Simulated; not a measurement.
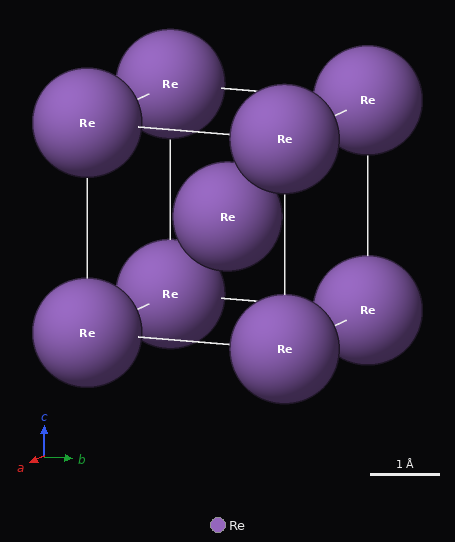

The input geometry (spheres-only view of the cell 2 times as large as that of the calculation, set on its symmetry axes, seen slightly off an axis). An atom can appear more than once, as a periodic image.

# Re: geometry relaxation

The run: geometry relaxation of Re (1 atom in the cell). Method and program: DFT, PBE, PAW with the program's earlier generated frozen-core files (soft_1), scalar-relativistic, PAW set soft_1, no spin polarisation.

The structure was built on a prototype by a generator; it need not be a known phase. It belongs to a series of runs on one base structure; here: cell and atoms relaxed from a first guess.

Input file
```yaml
crystal:
  lattice:
    - [-1.552725411, 1.552725411, 1.552725411]
    - [1.552725411, -1.552725411, 1.552725411]
    - [1.552725411, 1.552725411, -1.552725411]
  atoms:
    - { symbol: Re, position: [0.0, 0.0, 0.0] }
kpoints:
  mp_grid: { grid: [15, 15, 15] }
scf:
  occupations: { method: fermi_dirac, width: 0.05 }
hamiltonian:
  xc: pbe
  pseudopotentials: { kind: paw, paw: { folder: soft_1 } }
output:
  forces: true
  stress: true
  write_density: true
  write_potential: true
  elf: true
  volumetric_format: npy
relax:
  f_tol: 0.005
  max_steps: 80
  cell: {}
```

Run on 1 thread of Arm Neoverse V2, 24 GiB of memory available, shared host.

Launch command:
```bash
dft run input.yaml --threads 1 --pin off --max-ram 2048MiB --backend cpu --events-out ev --progress --plain --runs-dir out
```

Log
```
Engine: dft, aarch64-unknown-linux-gnu
Pseudopotentials: kind: paw
Pseudopotential: Re, paw, valence charge 15, recommended cutoff 420 eV (normal), [file]
Functional definition: PBE
  parameter kappa = 0.804
  parameter beta = 0.06672455060314922
  exchange = pbe_x(kappa = kappa, mu = beta*pi^2/3)
  correlation = pbe_c(beta = beta)
Crystal: 1 atoms, lattice volume = 14.974 Å³
Basis set: ecut = 420 eV, 321 PW (Γ), exchange–correlation on 36×36×36 points (8 copies of the dense FFT grid, shifted against one another)
Bands: 12, of which v1, the nominal top of the filled ones, is band 8 counted from 1 (7 counted from 0)
Symmetry: 48 space group operations
Space group: Im-3m (ITA 229), of the structure as read, at distance tolerance 2.5e-5 Å
k-points: 120 of 3375
Non-local potential: Re, projectors of the file, l = 0: 3, l = 1: 2, l = 2: 2, l = 3: 1
PAW form: soft (Blöchl's): semilocal exchange-correlation on the pseudo side does not see the compensation charge
PAW one-centre angular grid: Re, 590 points (default); XC on 64 Gauss nodes
Initial density: superposition of atomic densities (chi_scale 0.1, normalization cell)
Initial wavefunctions: pseudopotential atomic-orbital guess
Functional: x = pbe(κ = 0.804, μ = 0.2195149727645171), c = pbe(β = 0.06672455060314922)
SCF iter   1: F=—  HF=-10869.168908 eV  |F-HF|=—  |Δ(HF+E_count)|=         —  Δρ=6.88e-2  dr2=5.47e-1  ethr=3.10e-3  ⟨swp⟩=5.0  Hψ=7366  notcnv=0
preconditioner: auto → none  [metal: Δε(μ)=0.004 eV  Ē_g=11.224 eV  σ=0.050 eV  W_gap=0.02  n_scr=0 (ndim 8)  ℏωp=25.4 eV  f_vac=0.000  D(μ)=1.49/eV (n_scr^D=18)]
SCF iter   2: F=—  HF=-10868.983331 eV  |F-HF|=—  |Δ(HF+E_count)|=   1.86e-1  Δρ=2.46e-2  dr2=2.95e-2  ethr=3.10e-3  ⟨swp⟩=2.9  Hψ=3584  notcnv=0  defer=14
SCF iter   3: F=—  HF=-10868.980051 eV  |F-HF|=—  |Δ(HF+E_count)|=   3.28e-3  Δρ=8.67e-3  dr2=3.21e-3  ethr=1.96e-4  ⟨swp⟩=2.0  Hψ=1628  notcnv=0  defer=14
SCF iter   4: F=—  HF=-10868.979851 eV  |F-HF|=—  |Δ(HF+E_count)|=   2.00e-4  Δρ=2.64e-4  dr2=1.90e-6  ethr=2.14e-5  ⟨swp⟩=1.0  Hψ=1426  notcnv=0  defer=14
SCF iter   5: F=—  HF=-10868.979860 eV  |F-HF|=—  |Δ(HF+E_count)|=   8.46e-6  Δρ=5.30e-5  dr2=8.97e-8  ethr=6.67e-10  ⟨swp⟩=8.0  Hψ=8175  notcnv=0
SCF iter   6: F=-10868.979860 eV  HF=-10868.979860 eV  |F-HF|=1.87e-9  |Δ(HF+E_count)|=   1.44e-8  Δρ=9.84e-6  dr2=3.48e-9  ethr=5.98e-10  ⟨swp⟩=4.9  Hψ=7307  notcnv=0
SCF 1 converged in 6 iterations: F = -10868.979860 eV  dr2 = 3.48e-9
  greatest PAW one-centre occupation: 1.000 electrons in one spin orbital (limit 2), on the Re atom at site 0 (counted from 0), in its partial waves of l = 0
relax step   1: F+E_penalty+E_count = -10868.97985979 eV  Δ(F+E_penalty+E_count) = +0.000e0 eV  max|allowed force component| = 0.000e0 eV/Å  Δτ_max = 0.0000 Å  P = +3.033 GPa  Ω = 14.974 Å³  (6 SCF iters, dr2 threshold 1.00e-7 eV, accepted)
Crystal: 1 atoms, lattice volume = 15.399 Å³
Initial density: handed on by an earlier stage of this run
Initial wavefunctions: those handed on with the density
iter 1 solved again at ethr=3.91e-7 eV; its pass at ethr=3.10e-3 eV (dr2=5.86e-5 eV) is discarded
SCF iter   1: F=—  HF=-10868.974444 eV  |F-HF|=—  |Δ(HF+E_count)|=         —  Δρ=1.10e-3  dr2=6.46e-5  ethr=3.91e-7  ⟨swp⟩=2.0  Hψ=10489  notcnv=0
preconditioner: auto → none  [metal: Δε(μ)=0.014 eV  Ē_g=10.811 eV  σ=0.050 eV  W_gap=0.07  n_scr=0 (ndim 8)  ℏωp=25.0 eV  f_vac=0.000  D(μ)=1.53/eV (n_scr^D=18)]
SCF iter   2: F=—  HF=-10868.974496 eV  |F-HF|=—  |Δ(HF+E_count)|=   5.22e-5  Δρ=5.76e-4  dr2=1.47e-5  ethr=3.91e-7  ⟨swp⟩=2.1  Hψ=2051  notcnv=0
SCF iter   3: F=—  HF=-10868.974518 eV  |F-HF|=—  |Δ(HF+E_count)|=   2.11e-5  Δρ=9.17e-5  dr2=1.30e-6  ethr=9.78e-8  ⟨swp⟩=1.1  Hψ=1495  notcnv=0
SCF iter   4: F=-10868.974517 eV  HF=-10868.974517 eV  |F-HF|=3.27e-11  |Δ(HF+E_count)|=   4.69e-7  Δρ=8.50e-6  dr2=3.24e-9  ethr=6.67e-10  ⟨swp⟩=5.5  Hψ=7761  notcnv=0
SCF 2 converged in 4 iterations: F = -10868.974517 eV  dr2 = 3.24e-9
relax step   2: F+E_penalty+E_count = -10868.97451706 eV  Δ(F+E_penalty+E_count) = +5.343e-3 eV  max|allowed force component| = 0.000e0 eV/Å  Δτ_max = 0.0000 Å  P = -6.609 GPa  Ω = 15.399 Å³  energy of the carried Pulay correction = -2.668e-4 eV  (4 SCF iters, dr2 threshold 1.00e-7 eV, rejected (line search))
Crystal: 1 atoms, lattice volume = 15.105 Å³
iter 1 solved again at ethr=1.96e-7 eV; its pass at ethr=3.10e-3 eV (dr2=2.94e-5 eV) is discarded
SCF iter   1: F=—  HF=-10868.980931 eV  |F-HF|=—  |Δ(HF+E_count)|=         —  Δρ=7.57e-4  dr2=3.06e-5  ethr=1.96e-7  ⟨swp⟩=2.5  Hψ=10358  notcnv=0
preconditioner: auto → none  [metal: Δε(μ)=0.039 eV  Ē_g=11.026 eV  σ=0.050 eV  W_gap=0.19  n_scr=0 (ndim 8)  ℏωp=25.3 eV  f_vac=0.000  D(μ)=1.49/eV (n_scr^D=18)]
SCF iter   2: F=—  HF=-10868.980955 eV  |F-HF|=—  |Δ(HF+E_count)|=   2.38e-5  Δρ=3.95e-4  dr2=6.75e-6  ethr=1.96e-7  ⟨swp⟩=2.2  Hψ=2073  notcnv=0
SCF iter   3: F=—  HF=-10868.980965 eV  |F-HF|=—  |Δ(HF+E_count)|=   9.59e-6  Δρ=6.13e-5  dr2=5.52e-7  ethr=4.50e-8  ⟨swp⟩=1.0  Hψ=1446  notcnv=0
SCF iter   4: F=—  HF=-10868.980965 eV  |F-HF|=—  |Δ(HF+E_count)|=   3.09e-7  Δρ=5.79e-6  dr2=1.41e-9  ethr=3.68e-9  ⟨swp⟩=2.0  Hψ=2091  notcnv=0
SCF iter   5: F=—  HF=-10868.980965 eV  |F-HF|=—  |Δ(HF+E_count)|=  1.07e-10  Δρ=5.96e-7  dr2=1.86e-11  ethr=9.41e-12  ⟨swp⟩=2.3  Hψ=2289  notcnv=0
SCF iter   6: F=-10868.980965 eV  HF=-10868.980965 eV  |F-HF|=9.09e-12  |Δ(HF+E_count)|=  3.64e-12  Δρ=6.07e-8  dr2=4.07e-13  ethr=1.00e-12  ⟨swp⟩=4.3  Hψ=4735  notcnv=0
SCF 3 converged in 6 iterations: F = -10868.980965 eV  dr2 = 4.07e-13
relax step   3: F+E_penalty+E_count = -10868.98096502 eV  Δ(F+E_penalty+E_count) = -1.105e-3 eV  max|allowed force component| = 0.000e0 eV/Å  Δτ_max = 0.0000 Å  P = -0.104 GPa  Ω = 15.105 Å³  energy of the carried Pulay correction = -8.311e-5 eV  (6 SCF iters, accepted)
Crystal: 1 atoms, lattice volume = 15.101 Å³
iter 1 solved again at ethr=3.75e-11 eV; its pass at ethr=3.10e-3 eV (dr2=5.63e-9 eV) is discarded
SCF iter   1: F=—  HF=-10868.980969 eV  |F-HF|=—  |Δ(HF+E_count)|=         —  Δρ=1.17e-5  dr2=7.06e-9  ethr=3.75e-11  ⟨swp⟩=3.1  Hψ=10054  notcnv=0
preconditioner: auto → none  [metal: Δε(μ)=0.039 eV  Ē_g=11.029 eV  σ=0.050 eV  W_gap=0.19  n_scr=0 (ndim 8)  ℏωp=25.3 eV  f_vac=0.000  D(μ)=1.49/eV (n_scr^D=18)]
SCF iter   2: F=-10868.980969 eV  HF=-10868.980969 eV  |F-HF|=2.30e-9  |Δ(HF+E_count)|=   1.14e-7  Δρ=6.16e-6  dr2=1.62e-9  ethr=3.75e-11  ⟨swp⟩=6.0  Hψ=5991  notcnv=0
SCF 4 converged in 2 iterations: F = -10868.980969 eV  dr2 = 1.62e-9
relax step   4: F+E_penalty+E_count = -10868.98096930 eV  Δ(F+E_penalty+E_count) = -4.286e-6 eV  max|allowed force component| = 0.000e0 eV/Å  Δτ_max = 0.0000 Å  P = +0.002 GPa  Ω = 15.101 Å³  energy of the carried Pulay correction = -8.026e-5 eV  (2 SCF iters, dr2 threshold 2.69e-8 eV, accepted)
Basis set: ecut = 420 eV, 321 PW (Γ), exchange–correlation on 40×40×40 points (8 copies of the dense FFT grid, shifted against one another)
Initial wavefunctions: pseudopotential atomic-orbital guess (no wavefunctions were taken with the density)
iter 1 solved again at ethr=2.71e-8 eV; its pass at ethr=3.10e-3 eV (dr2=4.07e-6 eV) is discarded
SCF iter   1: F=—  HF=-10868.981048 eV  |F-HF|=—  |Δ(HF+E_count)|=         —  Δρ=9.72e-5  dr2=4.24e-8  ethr=2.71e-8  ⟨swp⟩=3.1  Hψ=11710  notcnv=0
SCF iter   2: F=—  HF=-10868.981051 eV  |F-HF|=—  |Δ(HF+E_count)|=   3.18e-6  Δρ=4.85e-5  dr2=1.02e-8  ethr=2.83e-10  ⟨swp⟩=1.6  Hψ=1779  notcnv=0
SCF iter   3: F=—  HF=-10868.981052 eV  |F-HF|=—  |Δ(HF+E_count)|=   4.93e-7  Δρ=1.86e-6  dr2=2.75e-10  ethr=6.79e-11  ⟨swp⟩=1.1  Hψ=1476  notcnv=0
SCF iter   4: F=-10868.981052 eV  HF=-10868.981052 eV  |F-HF|=7.28e-12  |Δ(HF+E_count)|=  2.73e-10  Δρ=3.41e-7  dr2=4.64e-12  ethr=1.00e-12  ⟨swp⟩=3.9  Hψ=6244  notcnv=0
SCF 5 converged in 4 iterations: F = -10868.981052 eV  dr2 = 4.64e-12
relax step   5: F+E_penalty+E_count = -10868.98105190 eV  Δ(F+E_penalty+E_count) = -8.260e-5 eV  max|allowed force component| = 0.000e0 eV/Å  Δτ_max = 0.0000 Å  P = +0.000 GPa  Ω = 15.101 Å³  stress off target by 3.48e-4 GPa  SCF on the basis re-selected at this cell (its energy is not comparable with the rows above)  (4 SCF iters)
```

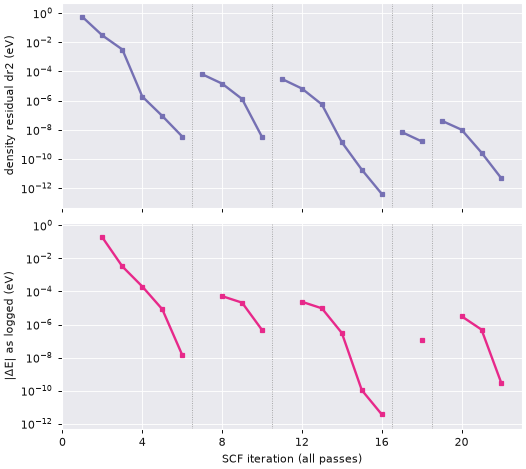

Convergence of the self-consistent field: density residual dr2 and size of the energy change against the SCF iteration. The dotted lines part the SCF passes of the relaxation: geometry steps, rejected trials and re-solves on a re-selected basis. The 5 passes take 2 to 6 iterations each, 22 in all.

```
basis re-selected at this cell: Δ(F+E_penalty+E_count) = -8.260e-5 eV, ΔP = -0.002 GPa vs the last step (what re-selecting the basis moved, of the pressure what is left beyond the Pulay correction that the steps carried, after the strain that the cell walked since its last selection, with what the two solves' SCF thresholds leave and, on support functions, any second-order correction that the steps lacked; it is no measure of the basis error at this ecutwfc). The dense FFT grid was sized anew with the basis: this SCF ran on 20×20×20 points, the steps before it on 18×18×18, so part of this shift can come from that change (see relax.cell in the input reference). This SCF's stress stands 3.48e-4 GPa from its target on what of the cell is left free (relax.cell.stress_tol is 5.00e-2 GPa) and its largest allowed force component is 0.00e0 eV/Å (relax.f_tol is 5.00e-3 eV/Å): within both
SCF converged after 4 iterations
Free energy (F): -10868.981052 eV
Harris-Foulkes:  -10868.981052 eV  (|F-HF|=7.28e-12)
Internal energy: -10868.969131 eV  (E = F + TS)
E sigma→0 (E₀):  -10868.975092 eV
Entropy (-TS):   -0.011921 eV (-11.921 meV/atom)
Fermi energy:    24.227154 eV
--- Per-component energies (eV) ---
  E_band       = -80.834588
  E_kinetic    = 521.959889
  E_local      = -792.587423  (includes V_loc(G=0)·N_el)
  E_nonlocal   = 80.153304
  E_hartree    = 275.319169
  E_xc         = -356.203787
  E_vxc        = -289.625918  (∫ρ·V_xc dr)
  E_paw        = -8704.523420  (= ΣΔE_a)
  E_vpaw       = -151.372823  (= ΣTr[D̂ρ^β])
  E_aug_tail   = 0.000055  (compensation charges beyond the density's cutoff)
  E_ewald      = -1893.086918
  E_smearing   = -0.011921  (= −TS)
  E_closure    = 0.000000  (closes the sum)
  Σ components = -10868.981052   (vs F -10868.981052, Δ=0.00e0)
--- Forces (eV/Å), atoms counted from 1 ---
  atom   1  Re    -0.00000000    -0.00000000     0.00000000
  max |Σ_I F_I| component: 2.71e-31 eV/Å
--- Stress (GPa, compression-positive) ---
        0.000348       0.000000       0.000000
        0.000000       0.000348      -0.000000
       -0.000000      -0.000000       0.000348
  P = ⅓ Tr σ = 0.0003 GPa (0.003 kbar)
--- Band table (eV; the first three rows and the last of 120) ---
  k-point 0: bands = ["-56.5229", "-17.7901", "-17.7901", "-17.7901", "13.6322", "21.6015", "21.6015", "21.6015", "24.9921", "24.9921", "38.8131", "38.8131"]
  k-point 1: bands = ["-56.5181", "-17.8421", "-17.8067", "-17.7903", "13.8471", "21.4822", "21.5808", "21.8044", "24.8123", "24.9968", "38.9780", "39.1660"]
  k-point 2: bands = ["-56.5043", "-17.9873", "-17.8534", "-17.7907", "14.4572", "21.1613", "21.4772", "22.4029", "24.4696", "25.0215", "39.3283", "40.1841"]
  k-point 119: bands = ["-56.3259", "-18.5890", "-18.5802", "-18.5802", "17.3688", "17.3991", "27.2928", "27.2928", "27.5907", "31.5183", "32.4456", "32.4456"]
--- Relaxed structure (4 steps of the walk, 3 accepted, 1 SCFs on fresh bases) ---
  F+E_penalty+E_count = -10868.98105190 eV   max|allowed force component| = 0.000e0 eV/Å   (the final SCF, on the basis selected at the relaxed cell)
  cell:  # Å, volume = 15.1008 Å³
    - [-1.5570899008838044, 1.5570899008838044, 1.5570899008838044]
    - [1.5570899008838044, -1.5570899008838044, 1.5570899008838044]
    - [1.5570899008838044, 1.5570899008838044, -1.5570899008838044]
  atoms:
    - { symbol: Re, position: [0.0, 0.0, 0.0] }
```

File rho_z.tsv
```
# z_ang	rho[e/angstrom^3]
# format = dft-planar-average/11
# lattice	-1.557089901	1.557089901	1.557089901
# lattice	1.557089901	-1.557089901	1.557089901
# lattice	1.557089901	1.557089901	-1.557089901
# sites	1
# site	75	0.000000000	0.000000000	0.000000000
0.000000	1.752244e0
0.134848	1.713374e0
0.269696	1.596083e0
0.404544	1.405748e0
0.539392	1.165693e0
0.674240	9.163292e-1
0.809088	6.991371e-1
0.943936	5.393908e-1
1.078784	4.407493e-1
1.213631	3.917698e-1
1.348479	3.776559e-1
1.483327	3.917698e-1
1.618175	4.407493e-1
1.753023	5.393908e-1
1.887871	6.991371e-1
2.022719	9.163292e-1
2.157567	1.165693e0
2.292415	1.405748e0
2.427263	1.596083e0
2.562111	1.713374e0
```

File v_z.tsv
```
# z_ang	v_es[eV]	v_tot[eV]
# format = dft-planar-average/11
# xc	pbe
# density_cutoff_ev	1680
# datasets	Re=:simpson_from_first_knot:soft
# lattice	-1.557089901	1.557089901	1.557089901
# lattice	1.557089901	-1.557089901	1.557089901
# lattice	1.557089901	1.557089901	-1.557089901
# sites	1
# site	75	0.000000000	0.000000000	0.000000000
0.000000	-8.900034e-1	-1.842247e1
0.134848	-4.096487e-1	-1.774892e1
0.269696	1.001257e0	-1.578889e1
0.404544	3.253265e0	-1.271777e1
0.539392	6.198585e0	-8.806714e0
0.674240	9.612395e0	-4.411928e0
0.809088	1.317163e1	3.523111e-2
0.943936	1.645694e1	4.043092e0
1.078784	1.902946e1	7.128431e0
1.213631	2.057586e1	8.964958e0
1.348479	2.106226e1	9.541727e0
1.483327	2.057586e1	8.964958e0
1.618175	1.902946e1	7.128431e0
1.753023	1.645694e1	4.043092e0
1.887871	1.317163e1	3.523111e-2
2.022719	9.612395e0	-4.411928e0
2.157567	6.198585e0	-8.806714e0
2.292415	3.253265e0	-1.271777e1
2.427263	1.001257e0	-1.578889e1
2.562111	-4.096487e-1	-1.774892e1
```

Trajectory as extended XYZ (Å, eV, eV/Å), 5 frames, from step=1 to step=5
```
1
Lattice="-1.5527 1.5527 1.5527 1.5527 -1.5527 1.5527 1.5527 1.5527 -1.5527" Properties=species:S:1:pos:R:3:forces:R:3 step=1 energy=-10868.97986 pressure_GPa=3.03
Re    0.0000    0.0000    0.0000    0.0000   0.0000   0.0000
1
Lattice="-1.5673 1.5673 1.5673 1.5673 -1.5673 1.5673 1.5673 1.5673 -1.5673" Properties=species:S:1:pos:R:3:forces:R:3 step=2 energy=-10868.97452 pressure_GPa=-6.61 accepted=F
Re    0.0000    0.0000    0.0000    0.0000   0.0000   0.0000
1
Lattice="-1.5572 1.5572 1.5572 1.5572 -1.5572 1.5572 1.5572 1.5572 -1.5572" Properties=species:S:1:pos:R:3:forces:R:3 step=3 energy=-10868.98097 pressure_GPa=-0.10
Re    0.0000    0.0000    0.0000    0.0000   0.0000   0.0000
1
Lattice="-1.5571 1.5571 1.5571 1.5571 -1.5571 1.5571 1.5571 1.5571 -1.5571" Properties=species:S:1:pos:R:3:forces:R:3 step=4 energy=-10868.98097 pressure_GPa=0.00
Re    0.0000    0.0000    0.0000    0.0000   0.0000   0.0000
1
Lattice="-1.5571 1.5571 1.5571 1.5571 -1.5571 1.5571 1.5571 1.5571 -1.5571" Properties=species:S:1:pos:R:3:forces:R:3 step=5 energy=-10868.98105 pressure_GPa=0.00
Re    0.0000    0.0000    0.0000    0.0000   0.0000   0.0000
```

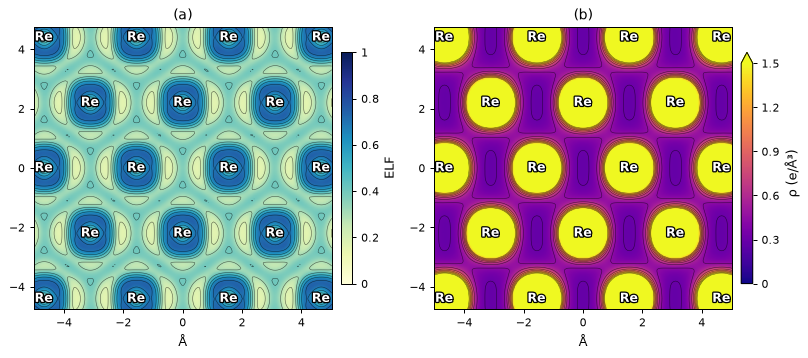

(a) ELF; (b) valence pseudo-density on the (101̄) plane of the conventional cell. Atoms in the plane: Re. Re–Re (2.70 Å): ρ is about 0.47 e/Å³ halfway; the ELF is about 0.40 at the midpoint, which marks nearly free electrons, as in a simple metal. Away from the nuclei the density in this plane falls to 0.28 e/Å³ at its lowest. The strong features right at Re lie inside the PAW spheres (semicore, d or f shells) and say nothing about bonding. The fields are those of the smooth PAW valence density.

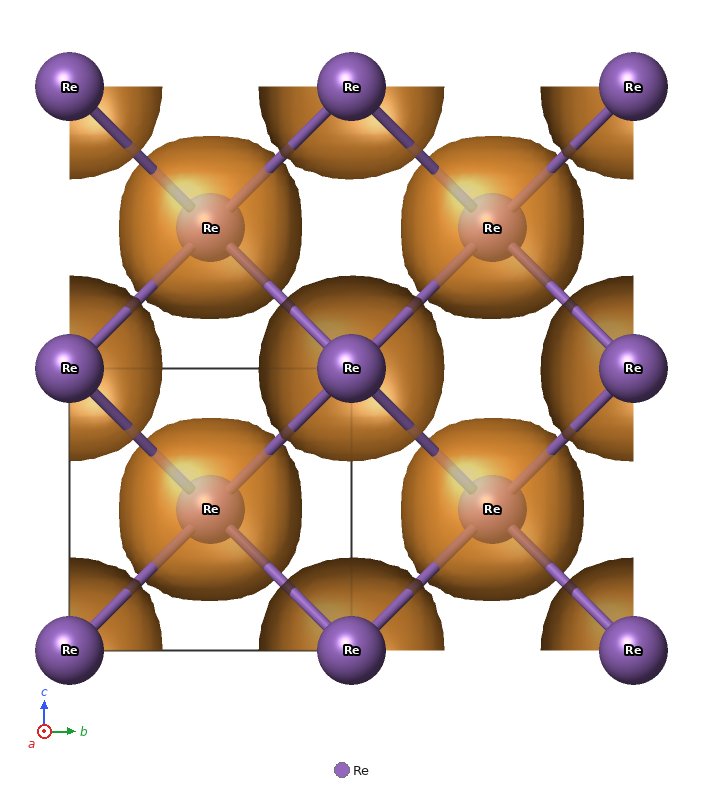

Isosurface of the valence pseudo-density at 0.6 e/Å³ (orange), seen along the a axis. Sticks mark near contacts. The outline is the cell set on symmetry axes. At this value the density breaks into separate islands; it holds about 75 % of the electrons treated as valence (semicore included). It is pinched off along the Re–Re (2.70 Å) contacts. On the grid the lowest density along these lines, outside the cores, is 0.47 e/Å³ (Re–Re, 2.70 Å).

Results in brief

```json
{"quantity": "outcome", "value": "converged"}
{"quantity": "space group (tolerance 0.01 Å)", "value": "Im-3m (229)"}
{"quantity": "electrons treated", "value": "15"}
{"quantity": "free energy", "value": "−10868.9811 eV"}
{"quantity": "Fermi energy", "value": "24.227 eV"}
{"quantity": "pressure", "value": "0.00 GPa"}
{"quantity": "final volume", "value": "15.10 Å³"}
{"quantity": "largest force (length of the vector) at the end", "value": "under 0.001 eV/Å"}
{"quantity": "final cell", "value": "a = 2.697 Å, b = 2.697 Å, c = 2.697 Å, α = 109.47°, β = 109.47°, γ = 109.47°"}
{"quantity": "wall time", "value": "5.4 s"}
{"quantity": "peak memory", "value": "0.28 GiB"}
```

Notes

Spin–orbit coupling is left out, which matters for Re.
